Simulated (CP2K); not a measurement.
# AM1 run of CH3BF3Ge+ (SMILES [CH3][Ge+]([F])[B](F)F)

What is the vertical ionisation energy of CH3BF3Ge+ at AM1? 

The calculation is run with CP2K 2026.2.

1 further run of the same task is left out (set aside as unsound or not needed).

## (1) The system as given

The species is CH3BF3Ge+ (9 atoms), meant as a singlet with charge +1. SMILES: `[CH3][Ge+]([F])[B](F)F`. Geometry: a GFN2-xTB relaxation, a rough one for these elements and not checked as a minimum.

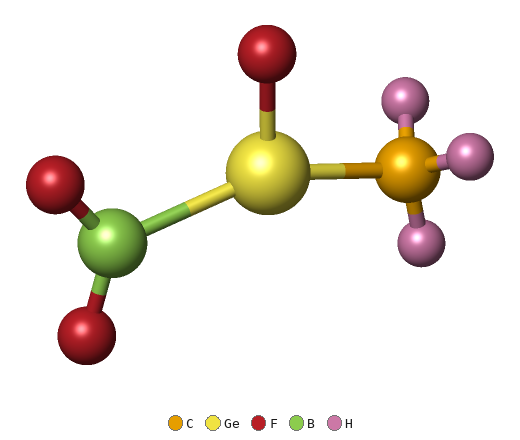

Viewed from a chosen angle; carbon amber, germanium yellow, fluorine red, boron green, hydrogen pink.

## (2) Energy and gradient at AM1

File molecule.xyz:

```xyz
9

C     -1.827570    -0.232630    -0.019740
Ge     0.127990     0.202360    -0.000590
F      0.165210     1.931220    -0.020140
B      2.303130    -0.280720     0.029180
F      3.084040     0.724700     0.087070
F      2.676590    -1.500590    -0.012720
H     -2.003290    -1.308940    -0.075000
H     -2.263930     0.280640    -0.885140
H     -2.262170     0.183950     0.897070
```

File molecule.inp:

```
&global
  project molecule
  run_type ENERGY_FORCE
  print_level MEDIUM
&end global

&force_eval
  method QUICKSTEP
  &dft
    charge 1
    &qs
      method AM1
      eps_default 1.0E-10
      &se
        &coulomb
          cutoff [angstrom] 50
          rc_range [angstrom] 0
        &end coulomb
        &exchange
          cutoff [angstrom] 50
          rc_range [angstrom] 0
        &end exchange
      &end se
    &end qs
    &poisson
      periodic NONE
      poisson_solver ANALYTIC
    &end poisson
    &scf
      scf_guess ATOMIC
      eps_scf 1.0E-06
      max_scf 100
      added_mos 8
      &diagonalization
        algorithm STANDARD
      &end diagonalization
      &mixing
        method DIRECT_P_MIXING
        alpha 0.4
      &end mixing
    &end scf
    &print
      &moments
        periodic F
        reference COM
        max_moment 1
      &end moments
      &mo ON
        energies T
        occupation_numbers T
        ndigits 6
        &each
          qs_scf 0
        &end each
        add_last NUMERIC
      &end mo
      &hirshfeld OFF
      &end hirshfeld
    &end print
  &end dft
  &subsys
    &cell
      abc 21.3 19.4 17.8
      periodic NONE
    &end cell
    &topology
      coord_file_name molecule.xyz
      coord_file_format XYZ
      &center_coordinates
      &end center_coordinates
    &end topology
  &end subsys
  &print
    &forces ON
    &end forces
  &end print
&end force_eval
```

Launch:

```sh
OMP_NUM_THREADS=1 cp2k.psmp molecule.inp > molecule.out
```

Log:

```text
CP2K| version string:                                       CP2K version 2026.2
 CP2K| Input file name                                              molecule.inp

 GLOBAL| Basis set file name                                           BASIS_SET
 GLOBAL| Potential file name                                           POTENTIAL
 GLOBAL| Coordinate file name                                       molecule.xyz
 GLOBAL| Method name                                                        CP2K
 GLOBAL| Project name                                                   molecule
 GLOBAL| Run type                                                   ENERGY_FORCE
 GLOBAL| FFT library                                                       FFTW3
 GLOBAL| Diagonalization library                                       ScaLAPACK
 GLOBAL| Global print level                                               MEDIUM
 GLOBAL| Total number of message passing processes                             1
 GLOBAL| Number of threads for this process                                    1
 GLOBAL| CPU model name                          Intel(R) Xeon(R) Platinum 8488C

 CELL| Volume [angstrom^3]:                                          7355.316000
 CELL| Vector a [angstrom]:      21.300     0.000     0.000   |a| =    21.300000
 CELL| Vector b [angstrom]:       0.000    19.400     0.000   |b| =    19.400000
 CELL| Vector c [angstrom]:       0.000     0.000    17.800   |c| =    17.800000
 CELL| Angle (b,c), alpha [degree]:                                    90.000000
 CELL| Angle (a,c), beta  [degree]:                                    90.000000
 CELL| Angle (a,b), gamma [degree]:                                    90.000000
 CELL| Numerically orthorhombic:                                             YES
 CELL| Periodicity                                                          NONE

 GENERATE|  Preliminary Number of Bonds generated:                             0
 GENERATE|  Achieved consistency in connectivity generation.

                                   2008 - 2015

 SEMIEMPIRICAL|                             Coulomb Integral cutoff/taper values
 SEMIEMPIRICAL| Cutoff [a.u.]                                             94.486
 SEMIEMPIRICAL| Taper  [a.u.]                                             94.486
 SEMIEMPIRICAL| Range  [a.u.]                                              0.000

 SEMIEMPIRICAL|                            Exchange Integral cutoff/taper values
 SEMIEMPIRICAL| Cutoff [a.u.]                                             94.486
 SEMIEMPIRICAL| Taper  [a.u.]                                             94.486
 SEMIEMPIRICAL| Range  [a.u.]                                              0.000

 ATOMIC KIND INFORMATION

  1. Atomic kind: C                                     Number of atoms:       1

     Orbital Basis Set                                             Carbon_STO-6G

       Number of orbital shell sets:                                           2
       Number of orbital shells:                                               2
       Number of primitive Cartesian functions:                               12
       Number of Cartesian basis functions:                                    4
       Number of spherical basis functions:                                    4
       Norm type:                                                              2

     AE Potential information for                                         Carbon
       Gaussian exponent of the core charge distribution:               3.373250
       Electronic configuration (s p d ...):                       2   2   0   0

  2. Atomic kind: Ge                                    Number of atoms:       1

     Orbital Basis Set                                          Germanium_STO-6G

       Number of orbital shell sets:                                           2
       Number of orbital shells:                                               2
       Number of primitive Cartesian functions:                               12
       Number of Cartesian basis functions:                                    4
       Number of spherical basis functions:                                    4
       Norm type:                                                              2

     AE Potential information for                                      Germanium
       Gaussian exponent of the core charge distribution:               1.343725
       Electronic configuration (s p d ...):                       2   2   0   0

  3. Atomic kind: F                                     Number of atoms:       3

     Orbital Basis Set                                           Fluorine_STO-6G

       Number of orbital shell sets:                                           2
       Number of orbital shells:                                               2
       Number of primitive Cartesian functions:                               12
       Number of Cartesian basis functions:                                    4
       Number of spherical basis functions:                                    4
       Norm type:                                                              2

     AE Potential information for                                       Fluorine
       Gaussian exponent of the core charge distribution:               3.858025
       Electronic configuration (s p d ...):                       2   5   0   0

  4. Atomic kind: B                                     Number of atoms:       1

     Orbital Basis Set                                              Boron_STO-6G

       Number of orbital shell sets:                                           2
       Number of orbital shells:                                               2
       Number of primitive Cartesian functions:                               12
       Number of Cartesian basis functions:                                    4
       Number of spherical basis functions:                                    4
       Norm type:                                                              2

     AE Potential information for                                          Boron
       Gaussian exponent of the core charge distribution:               2.974420
       Electronic configuration (s p d ...):                       2   1   0   0

  5. Atomic kind: H                                     Number of atoms:       3

     Orbital Basis Set                                           Hydrogen_STO-6G

       Number of orbital shell sets:                                           1
       Number of orbital shells:                                               1
       Number of primitive Cartesian functions:                                6
       Number of Cartesian basis functions:                                    1
       Number of spherical basis functions:                                    1
       Norm type:                                                              2

     AE Potential information for                                       Hydrogen
       Gaussian exponent of the core charge distribution:              12.500000
       Electronic configuration (s p d ...):                       1   0   0   0

 MOLECULE KIND INFORMATION

 All atoms are their own molecule, skipping detailed information

 TOTAL NUMBERS AND MAXIMUM NUMBERS

  Total number of            - Atomic kinds:                                   5
                             - Atoms:                                          9
                             - Shell sets:                                    15
                             - Shells:                                        15
                             - Primitive Cartesian functions:                 90
                             - Cartesian basis functions:                     27
                             - Spherical basis functions:                     27

  Maximum angular momentum of the orbital basis functions:                     1

 MODULE QUICKSTEP: ATOMIC COORDINATES IN ANGSTROM

   Atom Kind Element         X             Y             Z       Z(eff)     Mass
      1    1 C     6      8.412375      9.252055      8.874295   4.0000  12.0107
      2    2 Ge   32     10.367935      9.687045      8.893445   4.0000  72.6400
      3    3 F     9     10.405155     11.415905      8.873895   7.0000  18.9984
[... 5 lines of this table left out ...]
      9    5 H     1      7.977775      9.668635      9.791105   1.0000   1.0079

 SCF PARAMETERS         Density guess:                                    ATOMIC
                        --------------------------------------------------------
                        max_scf:                                             100
                        max_scf_history:                                       0
                        max_diis:                                              4
                        --------------------------------------------------------
                        eps_scf:                                        1.00E-06
                        eps_scf_history:                                0.00E+00
                        eps_diis:                                       1.00E-01
                        eps_eigval:                                     1.00E-05
                        --------------------------------------------------------
                        level_shift [a.u.]:                             0.000000
                        added MOs                                         8    0
                        --------------------------------------------------------
                        Mixing method:                           DIRECT_P_MIXING
                        --------------------------------------------------------
                        No outer SCF

 PW_GRID| Information for grid number                                          1
 PW_GRID| Cutoff [a.u.]                                                      1.0
 PW_GRID| spherical cutoff:                                                   NO
 PW_GRID|   Bounds   1            -10       9                Points:          20
 PW_GRID|   Bounds   2             -9       8                Points:          18
 PW_GRID|   Bounds   3             -7       7                Points:          15
 PW_GRID| Volume element (a.u.^3)   9.192         Volume (a.u.^3)     49636.1333
 PW_GRID| Grid span                                                    FULLSPACE

 POISSON| Solver                                                        ANALYTIC
 POISSON| Periodicity                                                       NONE

 Extrapolation method: initial_guess

 Number of electrons:                                                         34
 Number of occupied orbitals:                                                 17
 Number of molecular orbitals:                                                25

 Number of orbital functions:                                                 27
 Number of independent orbital functions:                                     27

 SCF WAVEFUNCTION OPTIMIZATION

  Step     Update method      Time    Convergence         Total energy    Change
  ------------------------------------------------------------------------------
     1 P_Mix/Diag. 0.40E+00    0.0     0.85197064       -58.3177121210 -5.83E+01
     2 P_Mix/Diag. 0.40E+00    0.0     0.50411827       -60.6401087455 -2.32E+00
     3 P_Mix/Diag. 0.40E+00    0.0     0.30352200       -62.2600929329 -1.62E+00
     4 P_Mix/Diag. 0.40E+00    0.0     0.18835960       -63.3278308340 -1.07E+00
     5 P_Mix/Diag. 0.40E+00    0.0     0.13011184       -64.0089284663 -6.81E-01
     6 P_Mix/Diag. 0.40E+00    0.0     0.08977502       -64.4349087059 -4.26E-01
     7 DIIS/Diag.  0.99E-02    0.0     0.10289528       -64.6980796510 -2.63E-01
     8 P_Mix/Diag. 0.40E+00    0.0     0.00312329       -65.1095673114 -4.11E-01
     9 DIIS/Diag.  0.22E-03    0.0     0.00319666       -65.1095734075 -6.10E-06
    10 DIIS/Diag.  0.47E-03    0.0     0.00176178       -65.1095891360 -1.57E-05
    11 DIIS/Diag.  0.74E-03    0.0     0.00210679       -65.1095845458  4.59E-06
    12 DIIS/Diag.  0.37E-03    0.0     0.00317323       -65.1095897518 -5.21E-06
    13 DIIS/Diag.  0.71E-03    0.0     0.00703670       -65.1095815462  8.21E-06
    14 DIIS/Diag.  0.88E-05    0.0     0.00006428       -65.1095932570 -1.17E-05
    15 DIIS/Diag.  0.12E-05    0.0     0.00000426       -65.1095932582 -1.19E-09
    16 DIIS/Diag.  0.52E-06    0.0     0.00000266       -65.1095932582 -2.73E-11
    17 DIIS/Diag.  0.13E-06    0.0     0.00000033       -65.1095932582 -5.16E-12

  *** SCF run converged in    17 steps ***

  Core-core repulsion energy [eV]:                           2521.10894668381161
  Core Hamiltonian energy [eV]:                             -2921.24910398779775
  Two-electron integral energy [eV]:                        -2743.16395517812362
  Electronic energy [eV]:                                   -4292.83108157686002

  Total energy [eV]:                                        -1771.72213489304795

  Atomic reference energy [eV]:                              1770.71416942008477
  Heat of formation [kcal/mol]:                               -23.24423784380885

 MO| EIGENVALUES AND OCCUPATION NUMBERS
 MO|
 MO|  Index      Eigenvalue [a.u.]        Eigenvalue [eV]             Occupation
 MO|      1              -2.095591             -57.023930               2.000000
 MO|      2              -2.073644             -56.426712               2.000000
 MO|      3              -1.926776             -52.430244               2.000000
[... 21 lines of this table left out ...]
 MO|     25              -0.012444              -0.338618               0.000000
 MO| Sum:                                                              34.000000
 MO| E(Fermi):           -0.599706 a.u.        -16.318833 eV
 MO| Band gap:            0.308125 a.u.          8.384510 eV

 POPULATION ANALYSIS

  # Atom   Element   Kind        Atomic population                    Net charge
       1      C         1                 4.507028                     -0.507028
       2      Ge        2                 2.706968                      1.293032
       3      F         3                 7.368378                     -0.368378
[... 5 lines of this table left out ...]
       9      H         5                 0.861183                      0.138817
 # Total charge                          34.000000                      1.000000

 SE_DIPOLE| Dipole type                                             non-periodic
 SE_DIPOLE| Moment [a.u.]           0.89840580       0.80126061      -0.00412964
 SE_DIPOLE| Moment [Debye]          2.28351956       2.03660115      -0.01049650
 SE_DIPOLE| Derivative [a.u.]       0.00000000       0.00000000       0.00000000

 ENERGY| Total FORCE_EVAL ( QS ) energy [hartree]            -65.109593258197052

 FORCES| Atomic forces [hartree/bohr]
 FORCES|   Atom     x               y               z               |f|
 FORCES|      1  2.36382141E-02  2.27203492E-03  5.18935343E-04   2.37528231E-02
 FORCES|      2  6.32447032E-03  5.23713237E-02 -5.99657622E-04   5.27552278E-02
 FORCES|      3 -3.07600119E-03 -4.76537859E-02  4.83788838E-04   4.77554096E-02
[... 6 lines of this table left out ...]
 FORCES| Sum    -7.77156117E-16  1.12410081E-15 -2.22044605E-16
 FORCES| Total atomic force                                       1.38451366E-15

 MEMORY| Estimated peak process memory [MiB]                                 188

 -------------------------------------------------------------------------------
 ----                             MULTIGRID INFO                            ----
 -------------------------------------------------------------------------------
 total grid count     :          2970              cutoff [a.u.]            1.00

 -------------------------------------------------------------------------------
 -                                                                             -
 -                                T I M I N G                                  -
 -                                                                             -
 -------------------------------------------------------------------------------
 SUBROUTINE                       CALLS  ASD         SELF TIME        TOTAL TIME
                                MAXIMUM       AVERAGE  MAXIMUM  AVERAGE  MAXIMUM
 CP2K                                 1  1.0    0.006    0.006    0.069    0.069
 qs_forces                            1  2.0    0.000    0.000    0.052    0.052
 qs_energies                          1  3.0    0.000    0.000    0.049    0.049
 scf_env_do_scf                       1  4.0    0.000    0.000    0.046    0.046
 scf_env_do_scf_inner_loop           17  5.0    0.001    0.001    0.046    0.046
 qs_scf_new_mos                      17  6.0    0.000    0.000    0.034    0.034
 calculate_dm_sparse                 17  7.0    0.000    0.000    0.018    0.018
 cp_dbcsr_plus_fm_fm_t               17  8.0    0.000    0.000    0.018    0.018
 dbcsr_multiply_generic              17  9.0    0.001    0.001    0.013    0.013
 rebuild_ks_matrix                   18  6.8    0.000    0.000    0.010    0.010
 build_se_fock_matrix                18  7.8    0.000    0.000    0.010    0.010
 qs_ks_update_qs_env                 17  6.0    0.000    0.000    0.009    0.009
 make_m2s                            34 10.0    0.000    0.000    0.008    0.008
 build_fock_matrix_coulomb           18  8.8    0.003    0.003    0.007    0.007
 eigensolver_simple                  17  7.0    0.001    0.001    0.007    0.007
 -------------------------------------------------------------------------------

 -------------------------------------------------------------------------------
```

Run time: 1.1 s. Hardware: 1 thread of Intel Xeon Platinum 8488C (Sapphire Rapids), shared host; peak memory 0.19 GiB.

(Continued in part 2 of 2.)
